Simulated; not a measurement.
# Ge₂H₆O: what the fields show

Input file:

```
crystal:
  periodic: [false, false, false]
  atoms:
    - { symbol: Ge, position_ang: [0.234029, -0.034146, 0.013859] }
    - { symbol: Ge, position_ang: [1.058735, -0.005954, 2.259962] }
    - { symbol: H, position_ang: [0.044129, -0.400574, 3.372951] }
    - { symbol: H, position_ang: [2.252738, -1.000976, 2.323971] }
    - { symbol: H, position_ang: [1.582624, 1.418733, 2.58409] }
    - { symbol: H, position_ang: [1.701858, 0.096514, -0.448297] }
    - { symbol: O, position_ang: [-0.664028, 1.43923, -0.52184] }
    - { symbol: H, position_ang: [-1.586238, 1.179454, -0.704051] }
    - { symbol: H, position_ang: [-0.521548, -1.29918, -0.479946] }
basis:
  gaussian: { orbitals: def2-SVP }
hamiltonian:
  xc: pbe
  dispersion: d4
relax:
  f_tol: 0.03
  max_steps: 50
output:
  orbitals: {}
```

Run with:

```sh
dft run input.yaml --threads 4 --pin off --max-ram 5120MiB --backend cpu --events-out ev --progress --plain --runs-dir out
```

The fields are those of the run's last geometry, not of the input's.

Level of theory: RKS PBE-D4/def2-SVP.

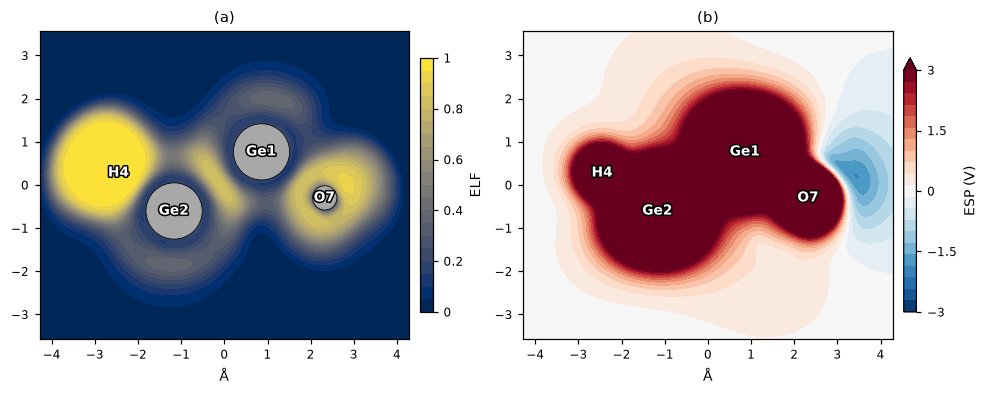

Figure 1. (a) ELF; (b) electrostatic potential on the plane of atoms Ge2, Ge1 and O7. Grey discs cover the atomic cores in the ELF map.

Q: Read the bonding off the picture.

A:
- Atoms in the plane: Ge, H and O.
- Ge–O (1.81 Å): the ELF peaks at about 0.85 in the valence shell of O, 0.6 Å from its nucleus, and is about 0.35 at the midpoint.
- Ge–Ge (2.44 Å): the ELF peaks at about 0.85 between the atoms (a covalent bond).
- Ge–H (1.55 Å): the ELF climbs to about 1 towards the hydrogen.
- The ELF also peaks beside O7, away from the bonds: lone-pair regions.
- In this plane, outside the dense part of the molecule, the potential is most negative (−1.9 V) near O7.

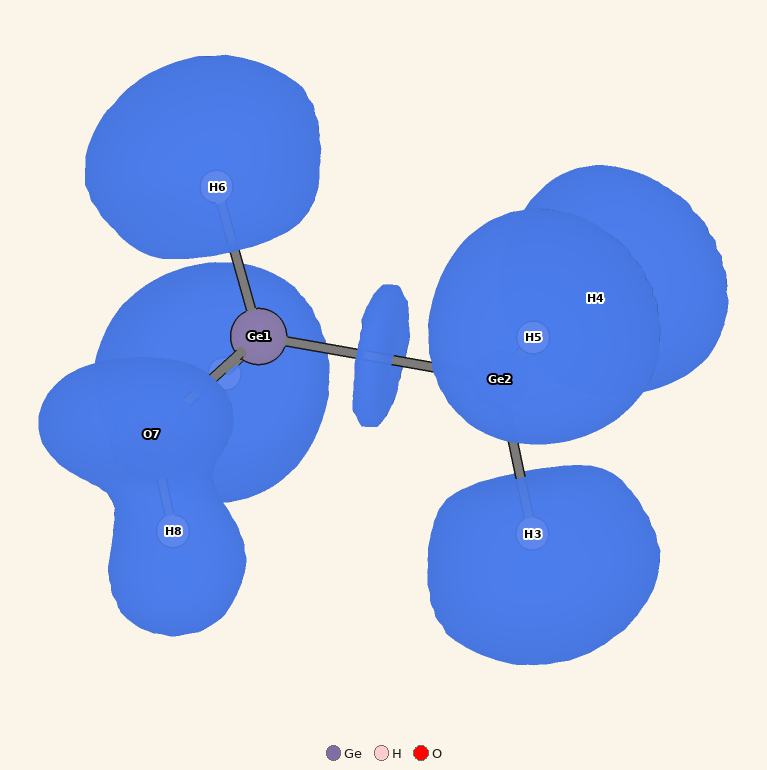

Figure 2. Isosurface of the electron localisation function at 0.75 (blue), seen at a tilt. Only the valence region is drawn (cores and ρ < 0.01 e/Å³ removed).

Q: Identify the bonds, lone pairs and shells in this picture.

A: The ELF exceeds this value in one region between bonded Ge–Ge atoms (shared pairs), five regions around hydrogen nuclei and one joined region spread over several atoms (H, O), in which their bonds and any lone pairs are merged.

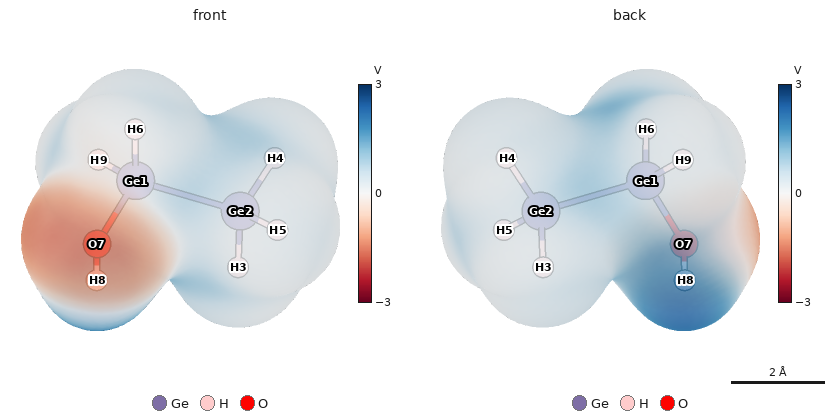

Figure 3. The molecular electrostatic potential painted on the density surface at 0.002 e/bohr³, seen from the front and from behind; the colour scale runs from red (negative) to blue (positive).

Q: Where is the surface potential most negative and most positive?

A: The most negative region (about −1.6 V) lies over O7, the most positive (about +2.3 V) over H8. O7 is a likely acceptor of a hydrogen bond.

Timing: the PBE-D4/def2-SVP relaxation behind this (9 atoms in its input) took 12 s (wall time) on 4 threads of AMD EPYC 7B13 (Zen 3), with a peak memory of 0.19 GiB. The host was shared, and the program was a development build.
